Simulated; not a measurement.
**Run report: Al4BP4, single-point calculation (part 1 of 2)**

Al4BP4 (slab, 9 atoms in the cell), computed with DFT PBE+D3(BJ), scalar-relativistic, plane waves, PAW, PAW set soft_1, spin-polarised.

Figures and captions count atoms from 1; the log counts them from 0 in places.

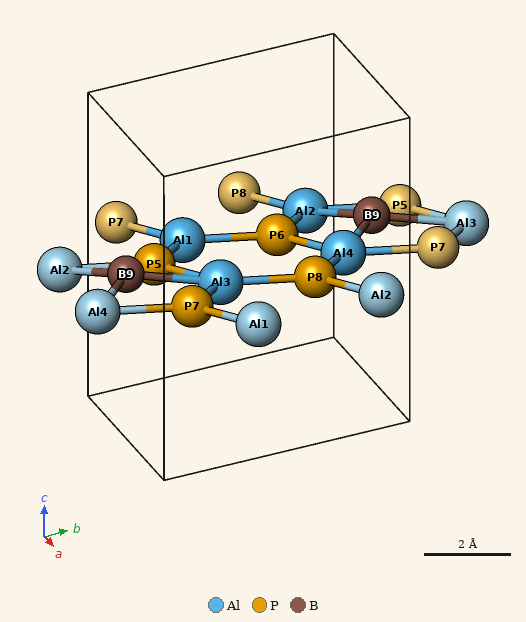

Fig. 1: The input geometry (ball-and-stick view of the cell of the calculation, with the vacuum cut short, seen slightly off an axis; neighbours outside the cell are drawn fainter; atoms are numbered from 1 in the order of the input). An atom can appear more than once, as a periodic image.

Key numbers:

```tsv
quantity	value
outcome	converged
electrons treated	35
free energy	−5325.6220 eV
work function, top face	3.67 eV
work function, bottom face	3.66 eV
Fermi energy	−1.663 eV
gap on the k-point mesh	none (metallic)
net moment of the cell	0.00 μB
integrated absolute moment	0.00 μB
work function (upper face)	3.67 eV
largest force (length of the vector)	0.682 eV/Å
hardware	1 thread of Arm Neoverse V1, 24 GiB of memory available, shared host
wall time	96 s
peak memory	1 GiB
```

Notes:

The program warns: some starting moments were not kept; the state was not tested for a lower one; the exchange-correlation potential is rough where the density is thin.

Input file:
```yaml
crystal:
  lattice:
    - [7.8526112915, -1.0e-10, 0.0]
    - [-3.9263056457, 6.8005608646, 0.0]
    - [0.0, 0.0, 17.0087508995]
  atoms:
    - { symbol: Al, position: [0.1666666667, 0.3333333333, 0.2356875542] }
    - { symbol: Al, position: [0.1666666667, 0.8333333333, 0.2356875542] }
    - { symbol: Al, position: [0.6666666667, 0.3333333333, 0.2356875542] }
    - { symbol: Al, position: [0.6666666667, 0.8333333333, 0.2356875542] }
    - { symbol: P, position: [0.3333333333, 0.1666666667, 0.2351730602] }
    - { symbol: P, position: [0.3333333333, 0.6666666667, 0.2351730602] }
    - { symbol: P, position: [0.8333333333, 0.1666666667, 0.2351730602] }
    - { symbol: P, position: [0.8333333333, 0.6666666667, 0.2351730602] }
    - { symbol: B, position: [0.5, 0.0, 0.2550893317], spin: 1.0 }
basis:
  ecutwfc: 420
kpoints:
  mp_grid: { grid: [6, 6, 1] }
hamiltonian:
  xc: pbe
  pseudopotentials: { kind: paw, paw: { folder: soft_1 } }
  dispersion: d3bj
scf:
  occupations: { method: gaussian, width: 0.05 }
output:
  forces: true
  eigenvalues: true
  populations: true
  write_density: true
  write_potential: true
  elf: true
  volumetric_format: npy
magnetization:
  spin_polarized: true
efield:
  axis: 3
  dipole_correction: true
  ramp_width: 0.04
```

Command:
```bash
dft run input.yaml --threads 1 --pin off --max-ram 3072MiB --backend cpu --events-out ev --progress --plain --runs-dir out
```

What the program printed:
```
Engine: dft, aarch64-unknown-linux-gnu
Pseudopotentials: kind: paw
Pseudopotential: Al, paw, valence charge 3, recommended cutoff 420 eV (normal), [file]
Pseudopotential: P, paw, valence charge 5, recommended cutoff 420 eV (normal), [file]
Pseudopotential: B, paw, valence charge 3, recommended cutoff 420 eV (normal), [file]
Functional definition: PBE
  parameter kappa = 0.804
  parameter beta = 0.06672455060314922
  exchange = pbe_x(kappa = kappa, mu = beta*pi^2/3)
  correlation = pbe_c(beta = beta)
Crystal: 9 atoms, lattice volume = 908.304 Å³
Basis set: ecut = 420 eV, 17751 PW (Γ), exchange–correlation on 108×108×240 points (8 copies of the dense FFT grid, shifted against one another)
Bands: 27, of which v1, the nominal top of the filled ones, is band 18 counted from 1 (17 counted from 0)
Symmetry: 6 space group operations
k-points: 7 of 36 (time reversal used)
Non-local potential: Al, projectors of the file, l = 0: 2, l = 1: 2, l = 2: 1
Non-local potential: P, projectors of the file, l = 0: 2, l = 1: 2, l = 2: 1
Non-local potential: B, projectors of the file, l = 0: 2, l = 1: 2, l = 2: 1
PAW form: soft (Blöchl's): semilocal exchange-correlation on the pseudo side does not see the compensation charge
PAW one-centre angular grid: Al, 110 points (default); XC on 64 Gauss nodes
PAW one-centre angular grid: P, 110 points (default); XC on 64 Gauss nodes
PAW one-centre angular grid: B, 110 points (default); XC on 64 Gauss nodes
Initial density: superposition of atomic densities (neutral atoms: chi_scale 0, normalization atom)
Starting moments: Σ|m| = 1 μB on 1 of 9 sites
Initial wavefunctions: pseudopotential atomic-orbital guess
Functional: x = pbe(κ = 0.804, μ = 0.2195149727645171), c = pbe(β = 0.06672455060314922)
SCF iter   1: F=—  HF=-5328.291520 eV  |F-HF|=—  |Δ(HF+E_count)|=         —  Δρ=1.14e-2 (↑1.07e-2 ↓1.14e-2)  dr2=9.04e0  dr2_m=2.22e-2  M=0.987 μB ∫|m|=0.993 μB  β_m=0.30  ethr=3.10e-3  p=0.000 e·Å  D=8.50e-8 V/Å  ΔV_dip=-0.00 eV  dr2_dipole=4.64e-4  V_vac-E_F(+/−)=5.86/5.86 eV  ⟨swp⟩=11.4  Hψ=2743  notcnv=0  defer=5
efield: sawtooth ramp at fractional position 0.7251 (placed from the atoms, in the widest stretch of the axis that holds none; the zero of the levels goes with the place), width 0.0400; the density the first Hamiltonian is built on has a dipole p = 0.000 e·Å; the dipole correction subtracts the counter field D = 8.50e-8 V/Å, which shifts the + side's vacuum level by -0.00 eV against the − side's; the planar-averaged density in the ramp window peaks in size at 7.0e-8 e/Å³
preconditioner: auto → Resta (q_TF=auto, 1.586 Å⁻¹)  ε∞=2.0  [insulator: Δε(μ)=0.062 eV  Ē_g=6.279 eV  σ=0.050 eV  W_gap=0.62  n_scr=50 (ndim 8)  ℏωp=6.4 eV  f_vac=0.658  D(μ)=3.29/eV (n_scr^D=4)  ε∞_Penn≈2.0  vacuum switching on, ρ_ref=2.9e-3 e/Å³]
spin=Collinear: Resta preconditioning applied to the charge; magnetization (m = ρ↑ − ρ↓) channel mixes plain (no charge-response kernel on spin).
SCF iter   2: F=—  HF=-5326.301229 eV  |F-HF|=—  |Δ(HF+E_count)|=    1.99e0  Δρ=6.83e-3 (↑6.57e-3 ↓6.83e-3)  dr2=2.59e0  dr2_m=2.02e-2  M=0.941 μB ∫|m|=0.948 μB  β_m=0.30  ethr=3.10e-3  p=-0.011 e·Å  D=-2.24e-3 V/Å  ΔV_dip=0.04 eV  dr2_dipole=2.57e-4  V_vac-E_F(+/−)=5.01/4.97 eV  ⟨swp⟩=3.0  Hψ=877  notcnv=0  defer=38  κ⁻¹=1.0e0(r=1)
SCF iter   3: F=—  HF=-5325.610219 eV  |F-HF|=—  |Δ(HF+E_count)|=   6.91e-1  Δρ=3.34e-3 (↑3.25e-3 ↓3.34e-3)  dr2=2.88e-1  dr2_m=2.64e-2  M=0.620 μB ∫|m|=0.645 μB  β_m=0.30  ethr=3.10e-3  p=0.003 e·Å  D=6.01e-4 V/Å  ΔV_dip=-0.01 eV  dr2_dipole=7.72e-5  V_vac-E_F(+/−)=4.20/4.21 eV  ⟨swp⟩=2.5  Hψ=664  notcnv=0  defer=38  κ⁻¹=7.5e-2(r=2)
SCF iter   4: F=—  HF=-5325.583620 eV  |F-HF|=—  |Δ(HF+E_count)|=   2.66e-2  Δρ=2.05e-3 (↑2.05e-3 ↓2.00e-3)  dr2=6.65e-2  dr2_m=1.73e-2  M=0.598 μB ∫|m|=0.623 μB  β_m=0.30  ethr=8.21e-4  p=-0.002 e·Å  D=-3.35e-4 V/Å  ΔV_dip=0.01 eV  dr2_dipole=1.07e-5  V_vac-E_F(+/−)=3.92/3.91 eV  ⟨swp⟩=2.4  Hψ=544  notcnv=0  defer=38  κ⁻¹=6.7e-3(r=3)
SCF iter   5: F=—  HF=-5325.592908 eV  |F-HF|=—  |Δ(HF+E_count)|=   9.29e-3  Δρ=1.30e-3 (↑1.30e-3 ↓1.11e-3)  dr2=4.74e-3  dr2_m=1.12e-2  M=0.572 μB ∫|m|=0.596 μB  β_m=0.30  ethr=1.90e-4  p=-0.006 e·Å  D=-1.15e-3 V/Å  ΔV_dip=0.02 eV  dr2_dipole=1.95e-5  V_vac-E_F(+/−)=3.73/3.71 eV  ⟨swp⟩=3.3  Hψ=718  notcnv=0  defer=38  κ⁻¹=3.5e-4(r=4)
SCF iter   6: F=—  HF=-5325.601824 eV  |F-HF|=—  |Δ(HF+E_count)|=   8.92e-3  Δρ=9.73e-4 (↑9.73e-4 ↓9.32e-4)  dr2=9.78e-4  dr2_m=7.41e-3  M=0.544 μB ∫|m|=0.567 μB  β_m=0.30  ethr=1.35e-5  p=-0.003 e·Å  D=-5.04e-4 V/Å  ΔV_dip=0.01 eV  dr2_dipole=2.64e-7  V_vac-E_F(+/−)=3.71/3.70 eV  ⟨swp⟩=2.5  Hψ=566  notcnv=0  defer=38  κ⁻¹=1.0e-4(r=5)
SCF iter   7: F=—  HF=-5325.607629 eV  |F-HF|=—  |Δ(HF+E_count)|=   5.81e-3  Δρ=7.93e-4 (↑7.93e-4 ↓7.79e-4)  dr2=1.33e-4  dr2_m=5.12e-3  M=0.513 μB ∫|m|=0.537 μB  β_m=0.30  ethr=2.79e-6  p=-0.003 e·Å  D=-5.00e-4 V/Å  ΔV_dip=0.01 eV  dr2_dipole=5.56e-8  V_vac-E_F(+/−)=3.69/3.68 eV  ⟨swp⟩=2.0  Hψ=568  notcnv=0  defer=38  κ⁻¹=7.1e-6(r=6)
SCF iter   8: F=—  HF=-5325.611464 eV  |F-HF|=—  |Δ(HF+E_count)|=   3.83e-3  Δρ=6.58e-4 (↑6.49e-4 ↓6.58e-4)  dr2=2.96e-5  dr2_m=3.55e-3  M=0.487 μB ∫|m|=0.510 μB  β_m=1.20  ethr=3.81e-7  p=-0.003 e·Å  D=-5.55e-4 V/Å  ΔV_dip=0.01 eV  dr2_dipole=8.68e-9  V_vac-E_F(+/−)=3.68/3.67 eV  ⟨swp⟩=3.4  Hψ=731  notcnv=0  defer=38
Mixer restart at iter 8: flushing history
spin-set hold released at iteration 8 (site moments contracting): the magnetisation degrees of freedom join the quasi-Newton model from the next iteration; the mixer history was flushed
SCF iter   9: F=—  HF=-5325.619482 eV  |F-HF|=—  |Δ(HF+E_count)|=   8.02e-3  Δρ=2.55e-4 (↑2.55e-4 ↓2.54e-4)  dr2=5.06e-5  dr2_m=5.31e-4  M=0.397 μB ∫|m|=0.418 μB  β_m=1.20  ethr=8.45e-8  p=-0.003 e·Å  D=-5.46e-4 V/Å  ΔV_dip=0.01 eV  dr2_dipole=6.32e-10  V_vac-E_F(+/−)=3.66/3.65 eV  ⟨swp⟩=4.4  Hψ=1112  notcnv=0  defer=38  κ⁻¹=1.0e0(r=1)
density mixer auto → broyden: gapped, with many states about μ (density of states about μ 0.67 of a free-electron gas's, 50 screened modes)
SCF iter  10: F=—  HF=-5325.620837 eV  |F-HF|=—  |Δ(HF+E_count)|=   1.35e-3  Δρ=8.78e-5 (↑7.36e-5 ↓8.78e-5)  dr2=6.53e-5  dr2_m=4.50e-5  M=0.316 μB ∫|m|=0.331 μB  β_m=1.20  ethr=8.45e-8  p=-0.003 e·Å  D=-5.41e-4 V/Å  ΔV_dip=0.01 eV  dr2_dipole=1.98e-7  V_vac-E_F(+/−)=3.66/3.65 eV  ⟨swp⟩=4.4  Hψ=998  notcnv=0  defer=38  κ⁻¹=5.3e-2(r=2)
SCF iter  11: F=—  HF=-5325.620940 eV  |F-HF|=—  |Δ(HF+E_count)|=   1.03e-4  Δρ=6.63e-5 (↑5.98e-5 ↓6.63e-5)  dr2=4.27e-5  dr2_m=2.67e-5  M=0.290 μB ∫|m|=0.302 μB  β_m=1.20  ethr=8.45e-8  p=-0.003 e·Å  D=-5.79e-4 V/Å  ΔV_dip=0.01 eV  dr2_dipole=6.05e-8  V_vac-E_F(+/−)=3.66/3.65 eV  ⟨swp⟩=2.8  Hψ=622  notcnv=0  defer=38  κ⁻¹=4.0e-3(r=3)
SCF iter  12: F=—  HF=-5325.621142 eV  |F-HF|=—  |Δ(HF+E_count)|=   2.02e-4  Δρ=5.34e-5 (↑4.99e-5 ↓5.34e-5)  dr2=1.55e-5  dr2_m=2.02e-5  M=0.224 μB ∫|m|=0.233 μB  β_m=1.20  ethr=8.45e-8  p=-0.003 e·Å  D=-6.34e-4 V/Å  ΔV_dip=0.01 eV  dr2_dipole=8.24e-8  V_vac-E_F(+/−)=3.66/3.65 eV  ⟨swp⟩=3.0  Hψ=794  notcnv=0  defer=38  κ⁻¹=7.2e-4(r=4)
SCF iter  13: F=—  HF=-5325.621271 eV  |F-HF|=—  |Δ(HF+E_count)|=   1.30e-4  Δρ=5.68e-5 (↑5.00e-5 ↓5.68e-5)  dr2=1.60e-5  dr2_m=2.18e-5  M=0.195 μB ∫|m|=0.203 μB  β_m=1.20  ethr=4.44e-8  p=-0.003 e·Å  D=-6.64e-4 V/Å  ΔV_dip=0.01 eV  dr2_dipole=1.51e-7  V_vac-E_F(+/−)=3.66/3.65 eV  ⟨swp⟩=3.0  Hψ=694  notcnv=0  defer=38  κ⁻¹=1.1e-4(r=5)
SCF iter  14: F=—  HF=-5325.621316 eV  |F-HF|=—  |Δ(HF+E_count)|=   4.43e-5  Δρ=5.82e-5 (↑5.06e-5 ↓5.82e-5)  dr2=1.69e-5  dr2_m=2.26e-5  M=0.185 μB ∫|m|=0.193 μB  β_m=1.20  ethr=4.44e-8  p=-0.003 e·Å  D=-6.78e-4 V/Å  ΔV_dip=0.01 eV  dr2_dipole=1.59e-7  V_vac-E_F(+/−)=3.66/3.65 eV  ⟨swp⟩=2.0  Hψ=586  notcnv=0  defer=38  κ⁻¹=7.8e-2(r=5)
SCF iter  15: F=—  HF=-5325.621515 eV  |F-HF|=—  |Δ(HF+E_count)|=   2.00e-4  Δρ=1.22e-4 (↑5.83e-5 ↓1.22e-4)  dr2=5.04e-4  dr2_m=2.74e-5  M=-0.156 μB ∫|m|=0.161 μB  β_m=1.20  ethr=4.44e-8  p=-0.007 e·Å  D=-1.41e-3 V/Å  ΔV_dip=0.02 eV  dr2_dipole=2.66e-5  V_vac-E_F(+/−)=3.67/3.65 eV  ⟨swp⟩=6.2  Hψ=1383  notcnv=0  defer=38
Mixer restart at iter 15: flushing history
SCF iter  16: F=—  HF=-5325.621556 eV  |F-HF|=—  |Δ(HF+E_count)|=   4.05e-5  Δρ=6.56e-5 (↑4.51e-5 ↓6.56e-5)  dr2=8.62e-5  dr2_m=1.56e-5  M=-0.141 μB ∫|m|=0.147 μB  β_m=1.20  ethr=4.44e-8  p=-0.005 e·Å  D=-9.05e-4 V/Å  ΔV_dip=0.02 eV  dr2_dipole=5.35e-7  V_vac-E_F(+/−)=3.67/3.65 eV  ⟨swp⟩=3.4  Hψ=895  notcnv=0  defer=38  κ⁻¹=1.0e0(r=1)
SCF iter  17: F=—  HF=-5325.621667 eV  |F-HF|=—  |Δ(HF+E_count)|=   1.11e-4  Δρ=5.06e-5 (↑5.06e-5 ↓4.72e-5)  dr2=8.88e-6  dr2_m=1.88e-5  M=-0.116 μB ∫|m|=0.122 μB  β_m=1.20  ethr=4.44e-8  p=-0.004 e·Å  D=-8.04e-4 V/Å  ΔV_dip=0.01 eV  dr2_dipole=1.68e-7  V_vac-E_F(+/−)=3.67/3.65 eV  ⟨swp⟩=3.0  Hψ=676  notcnv=0  defer=38  κ⁻¹=5.3e-2(r=2)
SCF iter  18: F=—  HF=-5325.621798 eV  |F-HF|=—  |Δ(HF+E_count)|=   1.31e-4  Δρ=4.90e-5 (↑4.90e-5 ↓4.13e-5)  dr2=3.08e-6  dr2_m=1.65e-5  M=-0.090 μB ∫|m|=0.095 μB  β_m=1.20  ethr=2.54e-8  p=-0.004 e·Å  D=-8.64e-4 V/Å  ΔV_dip=0.01 eV  dr2_dipole=6.18e-8  V_vac-E_F(+/−)=3.67/3.65 eV  ⟨swp⟩=3.0  Hψ=790  notcnv=0  defer=38  κ⁻¹=6.8e-3(r=3)
SCF iter  19: F=—  HF=-5325.621901 eV  |F-HF|=—  |Δ(HF+E_count)|=   1.02e-4  Δρ=4.18e-5 (↑4.18e-5 ↓3.51e-5)  dr2=2.52e-6  dr2_m=1.19e-5  M=-0.067 μB ∫|m|=0.071 μB  β_m=0.74  ethr=8.80e-9  p=-0.005 e·Å  D=-9.12e-4 V/Å  ΔV_dip=0.02 eV  dr2_dipole=1.68e-8  V_vac-E_F(+/−)=3.67/3.65 eV  ⟨swp⟩=3.4  Hψ=845  notcnv=0  defer=38  κ⁻¹=1.7e-3(r=4)
SCF iter  20: F=—  HF=-5325.622047 eV  |F-HF|=—  |Δ(HF+E_count)|=   1.46e-4  Δρ=1.42e-5 (↑8.25e-6 ↓1.42e-5)  dr2=3.15e-6  dr2_m=7.57e-7  M=-0.009 μB ∫|m|=0.009 μB  β_m=1.20  ethr=7.20e-9  p=-0.005 e·Å  D=-1.01e-3 V/Å  ΔV_dip=0.02 eV  dr2_dipole=6.59e-8  V_vac-E_F(+/−)=3.67/3.66 eV  ⟨swp⟩=4.4  Hψ=1069  notcnv=0  defer=38  κ⁻¹=5.2e-4(r=5)
SCF iter  21: F=—  HF=-5325.622048 eV  |F-HF|=—  |Δ(HF+E_count)|=   1.36e-6  Δρ=3.94e-6 (↑3.22e-6 ↓3.94e-6)  dr2=5.27e-7  dr2_m=1.46e-8  M=0.006 μB ∫|m|=0.006 μB  β_m=0.65  ethr=7.20e-9  p=-0.005 e·Å  D=-9.85e-4 V/Å  ΔV_dip=0.02 eV  dr2_dipole=5.27e-9  V_vac-E_F(+/−)=3.67/3.66 eV  ⟨swp⟩=3.1  Hψ=801  notcnv=0  defer=38  κ⁻¹=3.6e-4(r=6)
SCF iter  22: F=—  HF=-5325.622048 eV  |F-HF|=—  |Δ(HF+E_count)|=   1.18e-7  Δρ=2.46e-6 (↑2.46e-6 ↓2.43e-6)  dr2=3.14e-7  dr2_m=1.54e-8  M=0.001 μB ∫|m|=0.001 μB  β_m=1.20  ethr=1.50e-9  p=-0.005 e·Å  D=-9.67e-4 V/Å  ΔV_dip=0.02 eV  dr2_dipole=6.90e-9  V_vac-E_F(+/−)=3.67/3.66 eV  ⟨swp⟩=3.0  Hψ=751  notcnv=0  defer=38  κ⁻¹=1.1e-4(r=7)
SCF iter  23: F=—  HF=-5325.622048 eV  |F-HF|=—  |Δ(HF+E_count)|=   4.73e-7  Δρ=1.49e-6 (↑1.49e-6 ↓1.04e-6)  dr2=3.73e-8  dr2_m=9.62e-9  M=-0.000 μB ∫|m|=0.000 μB  β_m=1.20  ethr=2.86e-10  p=-0.005 e·Å  D=-9.74e-4 V/Å  ΔV_dip=0.02 eV  dr2_dipole=6.64e-10  V_vac-E_F(+/−)=3.67/3.66 eV  ⟨swp⟩=22.8  Hψ=3976  notcnv=0  κ⁻¹=1.3e-5(r=8)
SCF iter  24: F=—  HF=-5325.622048 eV  |F-HF|=—  |Δ(HF+E_count)|=   1.54e-7  Δρ=4.33e-7 (↑4.33e-7 ↓4.06e-7)  dr2=2.38e-9  dr2_m=9.69e-10  M=0.001 μB ∫|m|=0.001 μB  β_m=0.95  ethr=1.06e-10  p=-0.005 e·Å  D=-9.78e-4 V/Å  ΔV_dip=0.02 eV  dr2_dipole=4.38e-11  V_vac-E_F(+/−)=3.67/3.66 eV  ⟨swp⟩=12.4  Hψ=3034  notcnv=0  κ⁻¹=2.2e-5(r=8)
SCF iter  25: F=-5325.622048 eV  HF=-5325.622048 eV  |F-HF|=9.56e-10  |Δ(HF+E_count)|=   2.91e-8  Δρ=1.67e-7 (↑1.32e-7 ↓1.67e-7)  dr2=1.62e-9  dr2_m=1.09e-11  M=0.000 μB ∫|m|=0.000 μB  ethr=6.81e-12  p=-0.005 e·Å  D=-9.77e-4 V/Å  ΔV_dip=0.02 eV  dr2_dipole=1.88e-11  V_vac-E_F(+/−)=3.67/3.66 eV  ⟨swp⟩=12.3  Hψ=2780  notcnv=0
SCF 1 converged in 25 iterations: F = -5325.622048 eV  dr2 = 1.62e-9
  greatest PAW one-centre occupation: 0.783 electrons in one spin orbital (limit 2), on the P atom at site 6 (counted from 0), in its partial waves of l = 0
```
